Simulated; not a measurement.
Geometry relaxation of GeH₄ClF

The run: geometry relaxation of GeH₄ClF. Method and program: RHF/def2-SVP.

The input holds or restrains some coordinates. It belongs to a series of runs on one base structure; here: pulled along the bonds that form and break, towards end B. Figures and captions count atoms from 1; the log counts them from 0 in places.

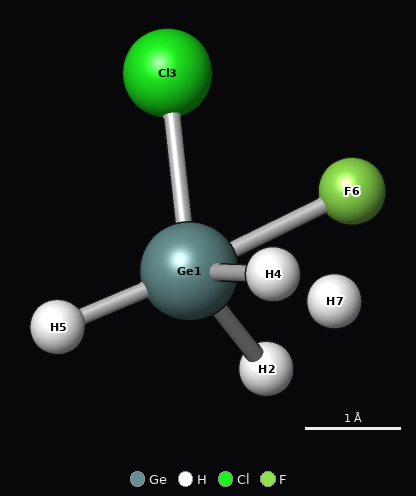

The input geometry (ball-and-stick view, seen at a tilt; atoms are numbered from 1 in the order of the input). Sticks mark near contacts.

**Input file**
```yaml
crystal:
  periodic: [false, false, false]
  atoms:
    - { symbol: Ge, position_ang: [0.0, 0.0, 0.0] }
    - { symbol: H, position_ang: [0.0, 0.0, 1.9] }
    - { symbol: Cl, position_ang: [2.0935, 0.0, -0.7393] }
    - { symbol: H, position_ang: [-0.73, 1.2648, -0.5162] }
    - { symbol: H, position_ang: [-0.73, -1.2648, -0.5162] }
    - { symbol: F, position_ang: [1.0384, 1.566, 0.6243] }
    - { symbol: H, position_ang: [0.5576, 0.8409, 1.7574] }
basis:
  gaussian: { orbitals: def2-SVP }
hamiltonian:
  xc: hf
relax:
  f_tol: 0.15
  max_steps: 25
  restrain:
    - { distance: [0, 5], at: 1.68, k: 30.0 }
    - { distance: [6, 1], at: 0.66, k: 30.0 }
    - { distance: [0, 1], at: 2.75, k: 30.0 }
    - { distance: [6, 5], at: 2.12, k: 30.0 }
```

Hardware: 1 thread of Arm Neoverse V1, 24 GiB of memory available, shared host.

Run as:
```bash
dft run input.yaml --threads 1 --pin off --max-ram 2048MiB --backend cpu --events-out ev --progress --plain --runs-dir out
```

**Output**
```
The last accepted step is kept in [file] (removed where the run ends without a failure and the disk answers)
Engine: dft, aarch64-unknown-linux-gnu
Functional definition: HF
  exchange = exact_x
  correlation = 0
872 factors; integrals over basis functions are off by at most 5.2e-4 eV
mean field evaluation 1: about -71726.4897 eV, gradient 3.5e1 eV
mean field evaluation 2: about -71726.5438 eV, gradient 3.5e1 eV
mean field evaluation 4: about -71729.3898 eV, gradient 2.3e0 eV
mean field evaluation 8: about -71729.4156 eV, gradient 2.9e-4 eV
mean field -71729.41558000 eV, -2636.0074026209 hartree, gradient 3.2e-5 eV, S^2 0.000000; 0 other end points of the search recorded, 0 dependent functions left out
the calculation of the forces begins
reference -71729.41558000 eV, -2636.0074026209 hartree; 31, 31 occupied and 53, 53 virtual orbitals, 872 factors
relax step   1: F+E_penalty+E_count = -71729.41558000 eV  Δ(F+E_penalty+E_count) = +0.000e0 eV  max|allowed force component| = 4.108e0 eV/Å  E_restraint = 21.29152146 eV  max|allowed force component, restraints' pulls added| = 2.444e1 eV/Å  Δτ_max = 0.0000 Å  (35 SCF iters, accepted)
  distance Ge 0 - F 5 = 1.9800 Å
  distance H 6 - H 1 = 1.0190 Å
  distance Ge 0 - H 1 = 1.9000 Å
  distance H 6 - F 5 = 1.4286 Å
these checks for a lower state are left out or cut short: starts, cluster_reference, orbital_swaps, neighbouring_geometries, increment
872 factors; integrals over basis functions are off by at most 3.7e-4 eV
mean field evaluation 16: about -71730.2257 eV, gradient 4.1e-4 eV
mean field -71730.22574578 eV, -2636.0371756643 hartree, gradient 6.9e-5 eV, S^2 0.000000; 0 other end points of the search recorded, 0 dependent functions left out
the calculation of the forces begins
reference -71730.22574578 eV, -2636.0371756643 hartree; 31, 31 occupied and 53, 53 virtual orbitals, 872 factors
relax step   2: F+E_penalty+E_count = -71730.22574578 eV  Δ(F+E_penalty+E_count) = -8.102e-1 eV  max|allowed force component| = 2.574e0 eV/Å  E_restraint = 8.06603576 eV  max|allowed force component, restraints' pulls added| = 1.336e1 eV/Å  Δτ_max = 0.1950 Å  (41 SCF iters, accepted)
  distance Ge 0 - F 5 = 1.9271 Å
  distance H 6 - H 1 = 0.8261 Å
  distance Ge 0 - H 1 = 2.2512 Å
  distance H 6 - F 5 = 1.6724 Å
these checks for a lower state are left out or cut short: starts, cluster_reference, orbital_swaps, neighbouring_geometries, increment
872 factors; integrals over basis functions are off by at most 3.3e-4 eV
mean field -71730.81288474 eV, -2636.0587526229 hartree, gradient 3.7e-5 eV, S^2 0.000000; 0 other end points of the search recorded, 0 dependent functions left out
the calculation of the forces begins
reference -71730.81288474 eV, -2636.0587526229 hartree; 31, 31 occupied and 53, 53 virtual orbitals, 872 factors
relax step   3: F+E_penalty+E_count = -71730.81288474 eV  Δ(F+E_penalty+E_count) = -5.871e-1 eV  max|allowed force component| = 2.393e0 eV/Å  E_restraint = 1.50014705 eV  max|allowed force component, restraints' pulls added| = 7.536e0 eV/Å  Δτ_max = 0.1947 Å  (33 SCF iters, accepted)
  distance Ge 0 - F 5 = 1.8276 Å
  distance H 6 - H 1 = 0.6897 Å
  distance Ge 0 - H 1 = 2.5236 Å
  distance H 6 - F 5 = 1.9585 Å
these checks for a lower state are left out or cut short: starts, cluster_reference, orbital_swaps, neighbouring_geometries, increment
872 factors; integrals over basis functions are off by at most 3.4e-4 eV
mean field evaluation 32: about -71732.0434 eV, gradient 1.2e-5 eV
mean field -71732.04339664 eV, -2636.1039731010 hartree, gradient 2.6e-5 eV, S^2 0.000000; 0 other end points of the search recorded, 0 dependent functions left out
the calculation of the forces begins
reference -71732.04339664 eV, -2636.1039731010 hartree; 31, 31 occupied and 53, 53 virtual orbitals, 872 factors
relax step   4: F+E_penalty+E_count = -71732.04339664 eV  Δ(F+E_penalty+E_count) = -1.231e0 eV  max|allowed force component| = 1.933e0 eV/Å  E_restraint = 0.09050833 eV  max|allowed force component, restraints' pulls added| = 1.484e0 eV/Å  Δτ_max = 0.1948 Å  (32 SCF iters, accepted)
  distance Ge 0 - F 5 = 1.7392 Å
  distance H 6 - H 1 = 0.6960 Å
  distance Ge 0 - H 1 = 2.7343 Å
  distance H 6 - F 5 = 2.0886 Å
these checks for a lower state are left out or cut short: starts, cluster_reference, orbital_swaps, neighbouring_geometries, increment
872 factors; integrals over basis functions are off by at most 3.6e-4 eV
mean field -71732.87317334 eV, -2636.1344668326 hartree, gradient 2.7e-5 eV, S^2 0.000000; 0 other end points of the search recorded, 0 dependent functions left out
the calculation of the forces begins
reference -71732.87317334 eV, -2636.1344668326 hartree; 31, 31 occupied and 53, 53 virtual orbitals, 872 factors
relax step   5: F+E_penalty+E_count = -71732.87317334 eV  Δ(F+E_penalty+E_count) = -8.298e-1 eV  max|allowed force component| = 1.297e0 eV/Å  E_restraint = 0.07187713 eV  max|allowed force component, restraints' pulls added| = 9.467e-1 eV/Å  Δτ_max = 0.1949 Å  (32 SCF iters, accepted)
  distance Ge 0 - F 5 = 1.7171 Å
  distance H 6 - H 1 = 0.7117 Å
  distance Ge 0 - H 1 = 2.7730 Å
  distance H 6 - F 5 = 2.1053 Å
these checks for a lower state are left out or cut short: starts, cluster_reference, orbital_swaps, neighbouring_geometries, increment
872 factors; integrals over basis functions are off by at most 3.5e-4 eV
mean field -71733.44883050 eV, -2636.1556218428 hartree, gradient 2.9e-5 eV, S^2 0.000000; 0 other end points of the search recorded, 0 dependent functions left out
the calculation of the forces begins
reference -71733.44883050 eV, -2636.1556218428 hartree; 31, 31 occupied and 53, 53 virtual orbitals, 872 factors
relax step   6: F+E_penalty+E_count = -71733.44883050 eV  Δ(F+E_penalty+E_count) = -5.757e-1 eV  max|allowed force component| = 1.059e0 eV/Å  E_restraint = 0.07880714 eV  max|allowed force component, restraints' pulls added| = 1.033e0 eV/Å  Δτ_max = 0.1944 Å  (33 SCF iters, accepted)
  distance Ge 0 - F 5 = 1.7076 Å
  distance H 6 - H 1 = 0.7233 Å
  distance Ge 0 - H 1 = 2.7715 Å
  distance H 6 - F 5 = 2.1155 Å
these checks for a lower state are left out or cut short: starts, cluster_reference, orbital_swaps, neighbouring_geometries, increment
872 factors; integrals over basis functions are off by at most 3.4e-4 eV
mean field -71733.79895900 eV, -2636.1684888278 hartree, gradient 4.0e-5 eV, S^2 0.000000; 0 other end points of the search recorded, 0 dependent functions left out
the calculation of the forces begins
reference -71733.79895900 eV, -2636.1684888278 hartree; 31, 31 occupied and 53, 53 virtual orbitals, 872 factors
relax step   7: F+E_penalty+E_count = -71733.79895900 eV  Δ(F+E_penalty+E_count) = -3.501e-1 eV  max|allowed force component| = 1.045e0 eV/Å  E_restraint = 0.06516715 eV  max|allowed force component, restraints' pulls added| = 5.927e-1 eV/Å  Δτ_max = 0.1994 Å  (32 SCF iters, accepted)
  distance Ge 0 - F 5 = 1.7028 Å
  distance H 6 - H 1 = 0.7174 Å
  distance Ge 0 - H 1 = 2.7729 Å
  distance H 6 - F 5 = 2.1225 Å
these checks for a lower state are left out or cut short: starts, cluster_reference, orbital_swaps, neighbouring_geometries, increment
872 factors; integrals over basis functions are off by at most 3.6e-4 eV
mean field -71733.92960321 eV, -2636.1732899143 hartree, gradient 3.9e-5 eV, S^2 0.000000; 0 other end points of the search recorded, 0 dependent functions left out
the calculation of the forces begins
reference -71733.92960321 eV, -2636.1732899143 hartree; 31, 31 occupied and 53, 53 virtual orbitals, 872 factors
relax step   8: F+E_penalty+E_count = -71733.92960321 eV  Δ(F+E_penalty+E_count) = -1.306e-1 eV  max|allowed force component| = 1.262e0 eV/Å  E_restraint = 0.05197440 eV  max|allowed force component, restraints' pulls added| = 1.530e-1 eV/Å  Δτ_max = 0.1996 Å  (31 SCF iters, accepted)
  distance Ge 0 - F 5 = 1.7007 Å
  distance H 6 - H 1 = 0.7113 Å
  distance Ge 0 - H 1 = 2.7680 Å
  distance H 6 - F 5 = 2.1288 Å
these checks for a lower state are left out or cut short: starts, cluster_reference, orbital_swaps, neighbouring_geometries, increment
872 factors; integrals over basis functions are off by at most 3.9e-4 eV
mean field evaluation 64: about -71733.9340 eV, gradient 4.3e-1 eV
mean field -71733.93427494 eV, -2636.1734615972 hartree, gradient 3.8e-5 eV, S^2 0.000000; 0 other end points of the search recorded, 0 dependent functions left out
the calculation of the forces begins
reference -71733.93427494 eV, -2636.1734615972 hartree; 31, 31 occupied and 53, 53 virtual orbitals, 872 factors
relax step   9: F+E_penalty+E_count = -71733.93427494 eV  Δ(F+E_penalty+E_count) = -4.672e-3 eV  max|allowed force component| = 1.458e0 eV/Å  E_restraint = 0.04791560 eV  max|allowed force component, restraints' pulls added| = 1.235e-1 eV/Å  Δτ_max = 0.1002 Å  (32 SCF iters, accepted)
```

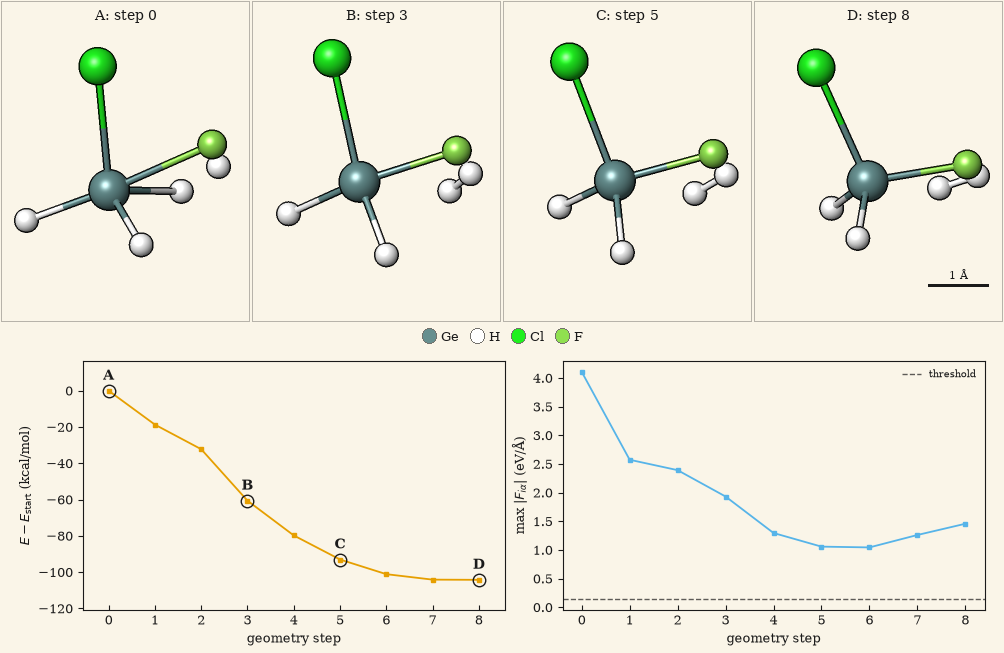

Frames of the restrained relaxation (ball-and-stick view, seen at a tilt) above the curves, on which the letters mark them (the first geometry is step 0 here and step 1 in the log).

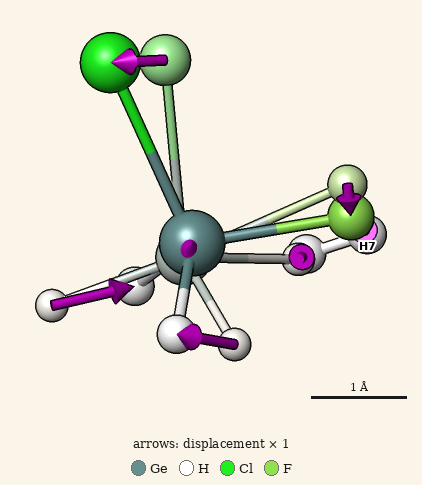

Start (faint) and end (solid) with the displacements as pink arrows, at true length (ball-and-stick view, seen at a tilt). The two geometries are laid on each other by the best rigid fit. H5 moves most after the best rigid fit: 0.93 Å. By element the largest moves are H 0.93 Å, Cl 0.68 Å, Ge 0.64 Å, F 0.36 Å. Distances before and after: Ge1–H2 1.900 → 2.769 Å, H2–H7 1.019 → 0.708 Å, Ge1–F6 1.980 → 1.700 Å, Ge1–Cl3 2.220 → 2.150 Å. New bonds form: H2–H7 (1.02 → 0.71 Å). Among the angles that change: H5–Ge1–F6 176.5° → 111.6°, Cl3–Ge1–F6 67.1° → 105.6°, H4–Ge1–F6 72.9° → 106.0°. Over 8 geometry steps the energy falls by 104.2 kcal/mol. The largest force component goes from 4.1 to 1.5 eV/Å. (Atoms are counted from 1 in the order of the input.)

```
  distance Ge 0 - F 5 = 1.7001 Å
  distance H 6 - H 1 = 0.7080 Å
  distance Ge 0 - H 1 = 2.7692 Å
  distance H 6 - F 5 = 2.1308 Å
872 factors; integrals over basis functions are off by at most 3.9e-4 eV
mean field -71733.93427494 eV, -2636.1734615972 hartree, gradient 3.8e-5 eV, S^2 0.000000; 1 other end points of the search recorded, 0 dependent functions left out
the calculation of the forces begins
reference -71733.93427494 eV, -2636.1734615972 hartree; 31, 31 occupied and 53, 53 virtual orbitals, 872 factors
Total energy: -71733.93427494 eV, -2636.1734615972 hartree
Atom 0 at     0.208784     0.422597    -0.418815 Å, force    -0.086506    -0.219384    -0.899103 eV/Å
Atom 1 at     0.042262    -0.172361     2.280583 Å, force    -0.715444    -1.458143     0.053239 eV/Å
Atom 2 at     2.000495    -0.247381    -1.399579 Å, force    -0.002246    -0.013454     0.010570 eV/Å
Atom 3 at    -0.649904     1.183638    -1.414113 Å, force    -0.010511    -0.019993     0.002630 eV/Å
Atom 4 at    -0.449543    -0.768592     0.235315 Å, force    -0.040063    -0.017536     0.032717 eV/Å
Atom 5 at     0.717423     1.565941     0.732048 Å, force     0.226932     0.609534     0.107058 eV/Å
Atom 6 at     0.359983     0.423058     2.494562 Å, force     0.627838     1.118976     0.692889 eV/Å
Dipole moment:    -0.478802    -0.169941    -0.094395 e Å
```

**Trajectory as extended XYZ (Å, eV, eV/Å), 9 frames, from step=1 to step=9**
```
7
Properties=species:S:1:pos:R:3:forces:R:3 step=1 energy=-71729.41558
Ge    0.0000    0.0000    0.0000    1.7070   2.5867  -1.7745
H     0.0000    0.0000    1.9000    0.6231   0.8922  -0.5843
Cl    2.0935    0.0000   -0.7393   -0.1079  -2.6958  -1.3432
H    -0.7300    1.2648   -0.5162   -0.7940  -1.0543  -0.0201
H    -0.7300   -1.2648   -0.5162    0.3280  -0.2310   1.0772
F     1.0384    1.5660    0.6243   -1.2785   1.2526   4.1081
H     0.5576    0.8409    1.7574   -0.4778  -0.7503  -1.4632
7
Properties=species:S:1:pos:R:3:forces:R:3 step=2 energy=-71730.22575
Ge    0.0555    0.0792   -0.1693    1.9807   2.2195  -0.8492
H     0.0359    0.0538    2.0817    0.5709   0.8450  -0.2425
Cl    2.1097   -0.0353   -0.7672    0.6245  -2.5745  -1.7477
H    -0.7494    1.2674   -0.5264   -1.4515  -0.0021  -0.8338
H    -0.7215   -1.2615   -0.5035    0.7173   0.3718   1.2194
F     1.0246    1.5869    0.5385   -1.4865   0.6009   1.8843
H     0.4747    0.7164    1.8563   -0.9552  -1.4606   0.5695
7
Properties=species:S:1:pos:R:3:forces:R:3 step=3 energy=-71730.81289
Ge    0.1251    0.1717   -0.3033    0.4525   0.6233  -0.1519
H     0.0437    0.0670    2.2168   -1.5833  -2.3731   1.0231
Cl    2.1337   -0.0838   -0.8078    1.5548  -2.3931  -1.9936
H    -0.7845    1.2792   -0.5532   -1.8292   0.4698  -1.3490
H    -0.6989   -1.2415   -0.4743    1.1562   1.1028   1.0355
F     0.9983    1.6031    0.4239   -1.1264   0.5342   1.9552
H     0.4121    0.6113    2.0078    1.3753   2.0361  -0.5194
7
Properties=species:S:1:pos:R:3:forces:R:3 step=4 energy=-71732.04340
Ge    0.1801    0.2711   -0.3829   -0.3206   0.0705  -0.5222
H     0.0125    0.0179    2.3345   -1.3092  -1.9333   0.7597
Cl    2.1921   -0.2190   -0.9352    0.1088  -0.8668  -1.1167
H    -0.8941    1.2972   -0.6748   -0.5426  -0.2138  -1.2860
H    -0.5952   -1.1417   -0.3987    0.9187   0.9034   0.8797
F     0.9397    1.6131    0.4214   -0.0444   0.3126   1.6447
H     0.3945    0.5683    2.1458    1.1893   1.7274  -0.3592
7
Properties=species:S:1:pos:R:3:forces:R:3 step=5 energy=-71732.87317
Ge    0.1940    0.3455   -0.3934   -0.0118  -0.1769  -0.8039
H    -0.0192   -0.0326    2.3454   -0.8750  -1.2970   0.4111
Cl    2.1512   -0.2836   -1.0738   -0.2508  -0.1200  -0.7888
H    -0.9247    1.2726   -0.8592    0.1335  -0.1104  -0.9467
H    -0.4842   -1.0465   -0.2699    0.3251   0.4304   0.9245
F     0.9282    1.6059    0.5127   -0.0710   0.1930   1.1761
H     0.3841    0.5456    2.2482    0.7501   1.0808   0.0277
7
Properties=species:S:1:pos:R:3:forces:R:3 step=6 energy=-71733.44883
Ge    0.2163    0.3735   -0.3996   -0.1827  -0.1451  -1.0591
H    -0.0392   -0.0754    2.3234   -0.5465  -0.8480   0.2944
Cl    2.1167   -0.2780   -1.2252   -0.4566   0.1305  -0.4228
H    -0.8694    1.2566   -1.0449    0.4872  -0.2848  -0.5548
H    -0.4502   -0.9770   -0.0926    0.2514   0.3735   0.7103
F     0.8830    1.5883    0.5983    0.0358   0.1786   0.7977
H     0.3723    0.5188    2.3507    0.4113   0.5953   0.2342
7
Properties=species:S:1:pos:R:3:forces:R:3 step=7 energy=-71733.79896
Ge    0.2322    0.4036   -0.3971   -0.2904  -0.3038  -1.0162
H    -0.0392   -0.1264    2.3111   -0.6390  -1.0453   0.2615
Cl    2.0553   -0.2605   -1.3351   -0.1979   0.0965  -0.2294
H    -0.7784    1.2127   -1.2079    0.3051  -0.1145  -0.3075
H    -0.4275   -0.8856    0.0832    0.1780   0.2790   0.4250
F     0.8358    1.5935    0.6609    0.1175   0.2909   0.5026
H     0.3514    0.4695    2.3950    0.5266   0.7971   0.3640
7
Properties=species:S:1:pos:R:3:forces:R:3 step=8 energy=-71733.92960
Ge    0.2436    0.4244   -0.4007   -0.2599  -0.2948  -0.9428
H    -0.0400   -0.1721    2.2873   -0.7071  -1.2621   0.2059
Cl    2.0047   -0.2446   -1.4355   -0.0393   0.0306  -0.0356
H    -0.7033    1.1690   -1.3306    0.1221   0.0019  -0.0565
H    -0.3930   -0.7823    0.2504    0.0440   0.0110   0.0693
F     0.8029    1.5846    0.7100    0.2253   0.4897   0.2110
H     0.3146    0.4280    2.4292    0.6149   1.0237   0.5487
7
Properties=species:S:1:pos:R:3:forces:R:3 step=9 energy=-71733.93428
Ge    0.2088    0.4226   -0.4188   -0.0865  -0.2194  -0.8991
H     0.0423   -0.1724    2.2806   -0.7154  -1.4581   0.0532
Cl    2.0005   -0.2474   -1.3996   -0.0022  -0.0135   0.0106
H    -0.6499    1.1836   -1.4141   -0.0105  -0.0200   0.0026
H    -0.4495   -0.7686    0.2353   -0.0401  -0.0175   0.0327
F     0.7174    1.5659    0.7320    0.2269   0.6095   0.1071
H     0.3600    0.4231    2.4946    0.6278   1.1190   0.6929
```

**Key numbers**

| quantity | value |
| --- | --- |
| outcome | converged under the restraints of the input |
| total energy | −71733.9343 eV |
| mean-field energy | −71733.9343 eV |
| largest force (length of the vector) at the end, held atoms and coordinates included | 1.625 eV/Å |
| wall time | 18 s |
| peak memory | 0.16 GiB |
